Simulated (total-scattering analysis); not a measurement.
# G(r) of liquid P

64 atoms of liquid P at 900 K were simulated by ab initio molecular dynamics, DFT, LDA, plane waves, PAW, Langevin thermostat, no spin, fixed volume, run in the unnamed code. The density is 1.70 g/cm³, the mean pressure −0.9 GPa. All curves are averages over 1.1 ps. That is long enough for bond lengths and angles, too short for slow changes of the network. How it was made: a classical melt of Si with the elements renamed and the cell rescaled, then run at 1370 K with the same functional and set to 900 K at once.

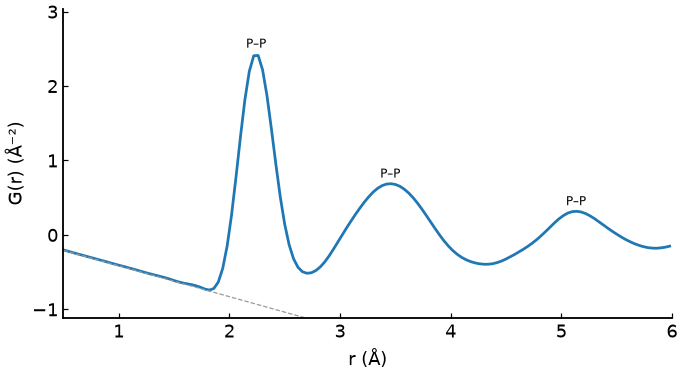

The first peak marks the nearest neighbours, whose g(r) is highest at 2.22 Å; up to the first minimum of g(r), at 2.70 Å, there are 3.2 of them. g(r) is still 0.5 there, so the count depends on where the shell is taken to end. Further peaks are lower, because the order fades with distance. The dashed line is −4πρ₀r, with 0.0331 atoms per Å³; G(r) runs along it at small r, where there are no pairs. The curve includes the broadening of a measurement up to Q = 20 Å⁻¹ with a Lorch window.

Measured cost: 57 min on 8 threads of Arm Neoverse V1, shared host (unnamed code, dynamics of 724 steps, LDA, P, 64 atoms, k-mesh 1×1×1, cutoff 420 eV).
